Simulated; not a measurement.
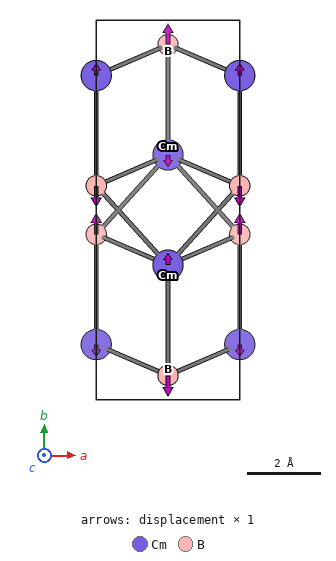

A relaxation of a crystal of CmB (built on the CrB type) (coarse preliminary run). The starting structure is drawn; purple arrows show the displacements (the part carried along by the change of the cell is left out), at their true length.

The picture is a ball-and-stick view of the conventional cell (2 times the calculation's cell), seen along the c axis. Lengths and directions refer to the drawn axes.

Level of theory: DFT PBE, scalar-relativistic, plane waves, PAW. Settings: plane-wave cutoff 420 eV; k-point mesh 6 × 6 × 6; occupations gaussian; smearing width 0.05 eV; collinear spin; cell relaxed at fixed volume; force threshold 0.04 eV/Å; at most 40 steps.

Q: Which element moves most?

A: Boron: up to 0.60 Å, against 0.35 Å for curium.

Q: Describe the change and its energy.

A: The largest moves relative to the cell, 0.60 Å, are those of B atoms. Largest moves by element: B 0.60 Å, Cm 0.35 Å. The drawn cell changes at constant volume: a 3.946 → 3.604 Å (−8.7 %), b 10.428 → 13.871 Å (+33.0 %), c 3.889 → 3.201 Å (−17.7 %). Near-neighbour distances that change, for instance: B–Cm 3.032 → 4.975 Å, Cm–Cm 3.889 → 3.201 Å, B–B 2.358 → 1.704 Å, B–Cm 2.942 → 2.663 Å. New bonds form: B–B (2.36 → 1.70 Å). Bonds break: B–Cm (3.03 → 4.98 Å). Among the angles between lasting bonds that change: B–Cm–B 146.0° → 120.5°, Cm–B–Cm 146.0° → 120.5°, B–Cm–B 84.3° → 70.4°. The space group stays Cmcm (No. 63). The energy falls by 1.805 eV per cell of the calculation in 11 accepted moves (15 points after the start). Largest force component: 1.2 eV/Å at the start, 0.015 eV/Å at the end. The pressure goes from −12.50 to −2.60 GPa. The line search rejected the trial step at point 6 of the run. At 3 points the geometry stayed and the basis and grid were re-selected for the new cell (energy shift of 0.114 eV per cell of the calculation at most each time). The run may lie on a higher electronic state than the lowest, so the end point isn't shown to be the ground-state structure. The run took about 7 core-minutes on a shared host.
